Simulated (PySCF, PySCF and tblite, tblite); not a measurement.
# C₂H₁₁AsOSi₂: a path driven as pyramidal inversion, and NMR exchange, part 2 of 2

PySCF and tblite. Atoms count from 0. The steps go on from the part before.

## Step 7: Shieldings, saddle of leg 1: PBE0/pcSseg-1

The job: settings as JSON, then the geometry in Å.

```
{"job": {"kind": "nmr", "xc": "PBE0", "basis": "pcSseg-1", "pop": false}, "charge": 0, "multiplicity": 1}
C     -0.185290    -0.387204    -1.920114
C     -0.391382     0.742595    -0.920119
Si    -1.977989     0.545324     0.125587
O     -1.848424    -0.714118     1.138334
As     1.168969     0.887339     0.321953
Si     1.945927    -0.729102     1.643812
H      0.725622    -0.238699    -2.504329
H     -1.030598    -0.450836    -2.605786
H     -0.101515    -1.342694    -1.400135
H     -0.412959     1.700707    -1.446205
H     -2.174004     1.802211     0.860914
H     -3.126609     0.148641    -0.683601
H     -1.064078    -0.829623     1.673322
H      1.791539     2.216309     0.205532
H      3.355889    -1.088372     1.411499
H      1.066967    -1.855710     1.290608
H      1.824830    -0.492859     3.101491
```

The program printed:

```text
coarse grid: 62888 points
cycle   1  E = -2971.8159809415  dE = -3.896e-01  |g| = 9.902e-01  |ddm| = 3.785e+00
cycle   2  E = -2971.6850173408  dE =  1.310e-01  |g| = 1.202e+00  |ddm| = 1.635e+00
cycle   3  E = -2971.9227074470  dE = -2.377e-01  |g| = 2.153e-01  |ddm| = 1.267e+00
cycle   4  E = -2971.9304104268  dE = -7.703e-03  |g| = 4.528e-02  |ddm| = 1.805e-01
cycle   5  E = -2971.9306277863  dE = -2.174e-04  |g| = 1.719e-02  |ddm| = 4.451e-02
cycle   6  E = -2971.9307047943  dE = -7.701e-05  |g| = 3.749e-03  |ddm| = 1.961e-02
cycle   7  E = -2971.9307081200  dE = -3.326e-06  |g| = 9.614e-04  |ddm| = 3.983e-03
final grid: 129648 points
cycle   8  E = -2971.9307439602  dE =  4.347e-09  |g| = 1.165e-03  |ddm| = 3.154e-03
cycle   9  E = -2971.9307437625  dE =  1.977e-07  |g| = 1.496e-03  |ddm| = 2.526e-03
cycle  10  E = -2971.9307442839  dE = -5.214e-07  |g| = 1.143e-04  |ddm| = 1.408e-03
cycle  11  E = -2971.9307442875  dE = -3.605e-09  |g| = 2.305e-05  |ddm| = 1.266e-04
cycle  12  E = -2971.9307442876  dE = -1.010e-10  |g| = 4.223e-06  |ddm| = 2.277e-05
converged SCF energy = -2971.9307442876

GIAO shielding tensors (ppm)
atom      isotropic    diamagn.    paramagn.     s11        s22        s33       span
  0 C      163.452     247.906     -84.454    135.129    166.837    188.390     53.261
  1 C      160.445     255.430     -94.985    144.075    158.496    178.765     34.691
  2 Si     369.110     879.611    -510.501    351.462    362.598    393.269     41.807
  3 O      325.514     391.495     -65.981    297.137    309.517    369.889     72.752
  4 As    1875.768    2884.413   -1008.645   1436.228   1662.094   2528.981   1092.753
  5 Si     439.230     879.754    -440.525    372.026    463.348    482.314    110.288
  6 H       29.679      30.552      -0.873     24.582     28.558     35.898     11.315
  7 H       30.220      29.921       0.299     24.357     27.265     39.038     14.681
  8 H       30.091      32.024      -1.933     25.920     29.163     35.190      9.269
  9 H       30.299      32.859      -2.560     24.663     28.243     37.990     13.327
 10 H       26.682      29.449      -2.767     22.970     24.496     32.578      9.609
 11 H       26.812      29.248      -2.436     23.365     24.455     32.616      9.251
 12 H       30.319      33.842      -3.523     19.896     27.783     43.280     23.384
 13 H       28.390      31.831      -3.441     18.553     23.860     42.758     24.204
 14 H       26.556      27.894      -1.338     20.841     24.763     34.064     13.223
 15 H       26.674      30.432      -3.758     23.243     25.774     31.005      7.762
 16 H       26.470      28.104      -1.634     21.113     24.693     33.605     12.492
```

It took 32 s on 1 thread of Arm Neoverse V1, shared host; peak memory 0.91 GiB.

This run: HOMO -5.65 eV, LUMO -0.92 eV; dipole 1.65 D.

## Step 8: Shieldings, end: PBE0/pcSseg-1

The job: settings as JSON, then the geometry in Å.

```
{"job": {"kind": "nmr", "xc": "PBE0", "basis": "pcSseg-1", "pop": false}, "charge": 0, "multiplicity": 1}
C     -0.161564    -0.884629    -1.110735
C     -0.217370     0.520823    -0.526580
Si    -2.007758     1.179374    -0.411224
O     -2.843338     0.385673     0.732513
As     0.622931     0.678588     1.278828
Si     2.613522    -0.460386     0.874909
H      0.867248    -1.226129    -1.239346
H     -0.651119    -0.918510    -2.084770
H     -0.674211    -1.590050    -0.454890
H      0.352011     1.198600    -1.174729
H     -1.942270     2.616120    -0.105590
H     -2.783878     0.861007    -1.604042
H     -2.486312     0.290998     1.613510
H     -0.059152    -0.553774     1.845491
H      3.238313     0.036069    -0.362405
H      2.528727    -1.923523     0.757531
H      3.554264    -0.191827     1.971414
```

The program printed:

```text
coarse grid: 62888 points
cycle   1  E = -2971.8594755824  dE = -4.985e-01  |g| = 9.960e-01  |ddm| = 3.736e+00
cycle   2  E = -2971.7266901629  dE =  1.328e-01  |g| = 1.212e+00  |ddm| = 1.596e+00
cycle   3  E = -2971.9689578970  dE = -2.423e-01  |g| = 2.054e-01  |ddm| = 1.225e+00
cycle   4  E = -2971.9760377276  dE = -7.080e-03  |g| = 4.654e-02  |ddm| = 1.682e-01
cycle   5  E = -2971.9762547381  dE = -2.170e-04  |g| = 1.598e-02  |ddm| = 4.544e-02
cycle   6  E = -2971.9763192810  dE = -6.454e-05  |g| = 3.917e-03  |ddm| = 1.952e-02
cycle   7  E = -2971.9763229520  dE = -3.671e-06  |g| = 8.574e-04  |ddm| = 3.978e-03
final grid: 129648 points
cycle   8  E = -2971.9763065573  dE = -4.486e-08  |g| = 1.055e-03  |ddm| = 3.099e-03
cycle   9  E = -2971.9763064133  dE =  1.440e-07  |g| = 1.356e-03  |ddm| = 2.500e-03
cycle  10  E = -2971.9763068071  dE = -3.938e-07  |g| = 8.498e-05  |ddm| = 1.342e-03
cycle  11  E = -2971.9763068093  dE = -2.120e-09  |g| = 2.628e-05  |ddm| = 1.221e-04
cycle  12  E = -2971.9763068094  dE = -1.473e-10  |g| = 3.794e-06  |ddm| = 2.409e-05
converged SCF energy = -2971.9763068094

GIAO shielding tensors (ppm)
atom      isotropic    diamagn.    paramagn.     s11        s22        s33       span
  0 C      162.275     249.294     -87.019    144.021    157.205    185.601     41.580
  1 C      167.018     254.378     -87.359    159.630    164.766    176.659     17.029
  2 Si     361.128     878.977    -517.848    328.156    360.496    394.733     66.577
  3 O      323.378     389.468     -66.090    287.876    323.950    358.308     70.432
  4 As    1706.550    2878.949   -1172.400   1475.290   1598.825   2045.533    570.243
  5 Si     434.892     879.984    -445.091    413.327    415.507    475.843     62.515
  6 H       29.961      32.267      -2.306     23.871     30.701     35.312     11.441
  7 H       29.998      30.945      -0.947     24.322     26.963     38.711     14.389
  8 H       30.254      32.510      -2.256     26.990     28.272     35.501      8.511
  9 H       31.179      33.482      -2.304     26.610     28.664     38.262     11.653
 10 H       26.537      29.000      -2.463     22.782     24.679     32.151      9.369
 11 H       26.821      28.956      -2.135     23.095     24.873     32.497      9.402
 12 H       30.699      32.821      -2.122     20.593     29.296     42.208     21.615
 13 H       29.141      32.492      -3.351     22.443     26.232     38.749     16.307
 14 H       27.762      29.223      -1.461     23.898     25.741     33.647      9.749
 15 H       27.372      29.025      -1.653     23.112     25.470     33.533     10.422
 16 H       27.660      28.499      -0.839     23.505     25.103     34.372     10.867
```

It took 31 s on 1 thread of Arm Neoverse V1, shared host; peak memory 0.92 GiB.

Key values: HOMO -7.24 eV, LUMO -0.15 eV; dipole 1.05 D.

## Step 9: Barriers, rates and exchange

The job: settings as JSON, then the geometry in Å.

```
{"job": {"smiles": "C[C@@H]([SiH2]O)[As@@H][SiH3]", "charge": 0, "mult": 1, "motion": "inversion", "what": "arsenic", "atoms": [4], "drives": [{"terms": [["t", [13, 1, 5, 4], 0.3333333333333333], ["t", [1, 5, 13, 4], 0.3333333333333333], ["t", [5, 13, 1, 4], 0.3333333333333333]], "neg": true, "n": 8}], "study": "path", "level": {"kind": "nmr", "xc": "PBE0", "basis": "pcSseg-1"}, "fields": [80, 90, 300], "first": 5, "seed": 643, "kind": "path"}, "charge": 0, "multiplicity": 1}
C     -0.301042    -1.009441    -1.269415
C     -0.246769     0.256381    -0.419273
Si    -1.943108     1.123636    -0.318611
O     -2.983242     0.226298     0.548043
As     0.372234    -0.227694     1.425796
Si     2.629702    -0.452570     0.926070
H      0.675133    -1.500562    -1.309896
H     -0.609152    -0.784776    -2.290514
H     -1.018216    -1.718742    -0.851179
H      0.481858     0.947005    -0.856415
H     -1.751424     2.444957     0.297259
H     -2.608700     1.179828    -1.614649
H     -2.738865    -0.104757     1.410506
H      0.551939     1.209015     1.864850
H      3.099744     0.467189    -0.122270
H      2.920297    -1.816699     0.455487
H      3.462614    -0.227036     2.114301
```

The program printed:

```text
stationary points (kcal/mol above the start)
  n  kind          group   xTB      DFT    lowest mode
  0  minimum      C1       0.00     0.00      32.6
  1  saddle       C1      39.17    29.59    -801.1
  2  minimum      C1       0.08     0.88      32.9

GFN2-xTB energies: T/K, barrier G, reaction G (kcal/mol), k forward, k back (1/s)
 150.00    38.36     0.27   4.07e-44   1.01e-43
 200.00    38.38     0.29   4.75e-30   9.92e-30
 250.00    38.42     0.31   1.35e-21   2.52e-21
 298.15    38.47     0.33   3.96e-16   6.85e-16
 350.00    38.53     0.34   6.42e-12   1.05e-11
 400.00    38.59     0.35   6.86e-09   1.07e-08
 500.00    38.75     0.37   0.000121   0.000175

PBE0/pcSseg-1 + D3(BJ) energies: T/K, barrier G, reaction G (kcal/mol), k forward, k back (1/s)
 150.00    28.77     1.07   3.73e-30   1.34e-28
 200.00    28.80     1.09   1.41e-19   2.17e-18
 250.00    28.84     1.11   3.22e-13   2.98e-12
 298.15    28.88     1.12   4.19e-09   2.77e-08
 350.00    28.94     1.13   6.19e-06   3.16e-05
 400.00    29.01     1.15    0.00118      0.005
 500.00    29.16     1.16       1.87       6.03
```

Barriers by level (kcal/mol; entropies in cal/(mol K)). Zero-point and thermal terms come from xTB in every row. ΔG‡ leaves symmetry out; the rate counts one path; effective ΔG‡, where given, is the barrier that would give that rate by Eyring's equation alone:

| level | ΔE‡ | with zero-point | ΔH‡ | ΔS‡ | ΔG‡ (298 K) | ΔE of reaction | k at 298 K (1/s) | effective ΔG‡ |
| --- | --- | --- | --- | --- | --- | --- | --- | --- |
| GFN2-xTB | 39.17 | 38.34 | 38.14 | -1.1 | 38.47 | 0.08 | 4e-16 | 38.47 |
| PBE0/pcSseg-1 + D3(BJ) | 29.59 | 28.75 | 28.55 | -1.1 | 28.88 | 0.88 | 4.2e-09 | 28.88 |

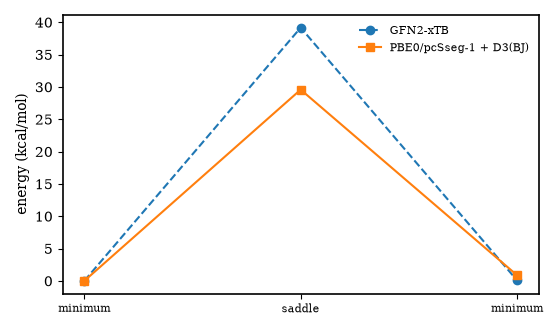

The xTB stationary points, at both levels.

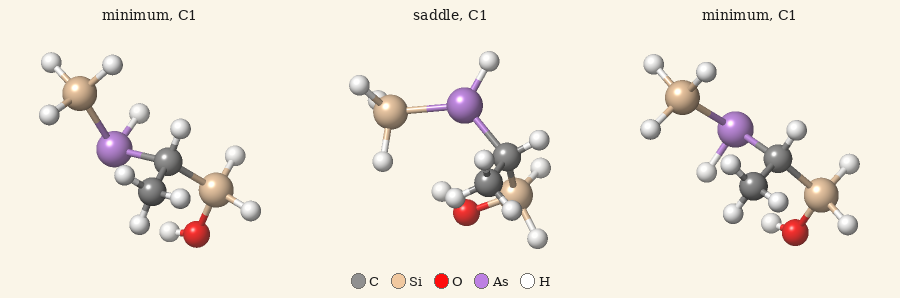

The stationary points in order.

Sites that the driver pairs across this motion, and where their lines would merge (no couplings; faster rotations or exchange between molecules can average them sooner):

| nucleus | sites: shielding (ppm) | proton frequency (MHz) | spread (Hz) | coalescence (K) | lines at 298 K |
| --- | --- | --- | --- | --- | --- |
| 29Si | Si5: 423.2; Si5 (end): 434.9 | 300 | 700 | 619 | – |
| 13C | C0: 169.9; C0 (end): 162.3 | 300 | 574 | 614 | – |
| 1H | H9: 30.28; H9 (end): 31.18 | 300 | 271 | 594 | – |
| 13C | C1: 165.3; C1 (end): 167.0 | 300 | 129 | 577 | – |
| 1H | H12: 30.43; H12 (end): 30.70 | 300 | 79 | 565 | – |
| 1H | H13: 28.89; H13 (end): 29.14 | 300 | 74 | 564 | – |
| 1H | H6, H7, H8: 30.25; H6, H7, H8 (end): 30.07 | 300 | 55 | 557 | – |
| 1H | H10: 26.64; H10 (end): 26.54 | 300 | 29 | 543 | – |

Rows that set an atom against itself at the end compare its shielding in the two forms.

## Step 10: Results

What follows sums up all 2 parts.

| quantity | value |
| --- | --- |
| barrier (PBE0/pcSseg-1 + D3(BJ)) | ΔE‡ 29.6, ΔG‡(298 K) 28.9 kcal/mol |
| barrier (GFN2-xTB) | ΔE‡ 39.2 kcal/mol |
| rate at 298 K | 4.2e-09 s⁻¹ |
| end of the path | 0.9 kcal/mol from the start |
| stages that failed or stayed incomplete | 1 |

**Reading.** The barrier is 29.6 kcal/mol at the DFT level (xTB: 39.2); with thermal terms and the count of paths the DFT value gives a rate of 4.2e-09 s⁻¹ at 298 K. An error of 1.4 kcal/mol changes that rate tenfold. It was not proven that each saddle links the two ends. The moving atom is hydrogen and the barrier is narrow, so tunnelling, which is left out, should speed the exchange.
